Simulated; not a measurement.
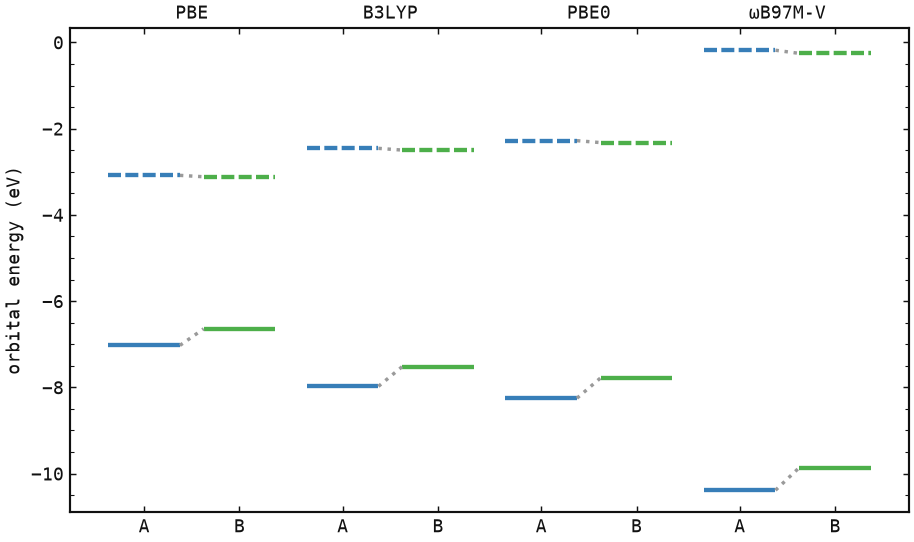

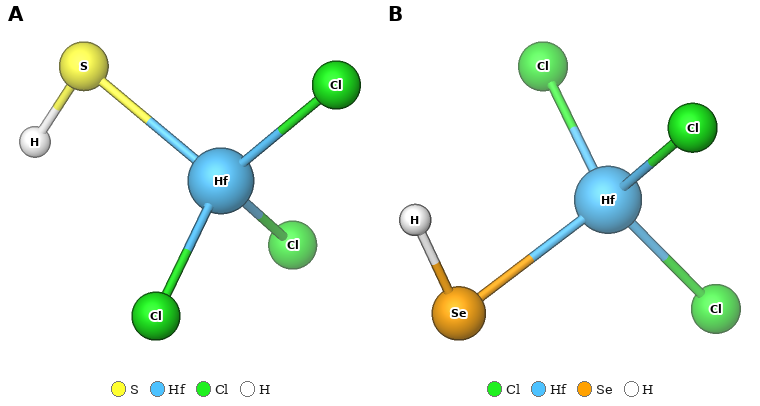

One change: A, HfHSCl₃ (SMILES [SH][Hf]([Cl])([Cl])[Cl]), becomes B, HfHSeCl₃ (SMILES [Cl][Hf]([Cl])([Cl])[SeH]). SH on Hf is replaced by SeH. HOMO (solid) and LUMO (dashed) computed in def2-TZVPP at PBE0-D4/def2-TZVP geometries, both minima by their frequencies, gas phase.

**What does the change do to HOMO and LUMO?**

PBE: the HOMO rises by 0.39 eV, the LUMO falls by 0.03 eV, and the separation goes from 3.94 to 3.53 eV. B3LYP: the HOMO rises by 0.46 eV, the LUMO falls by 0.04 eV, and the separation goes from 5.52 to 5.02 eV. PBE0: the HOMO rises by 0.47 eV, the LUMO falls by 0.05 eV, and the separation goes from 5.97 to 5.45 eV. ωB97M-V: the HOMO rises by 0.53 eV, the LUMO falls by 0.07 eV, and the separation goes from 10.20 to 9.61 eV.

**Do the functionals agree on the effect?**

They agree on the direction for both levels; the HOMO shift lies between 0.39 and 0.53 eV and the LUMO shift between −0.07 and −0.03 eV, while the separations themselves differ by up to 6.3 eV between functionals.

Known limits of this run: core potentials past krypton; spin-orbit coupling is left out, and with Hf it can shift these values.
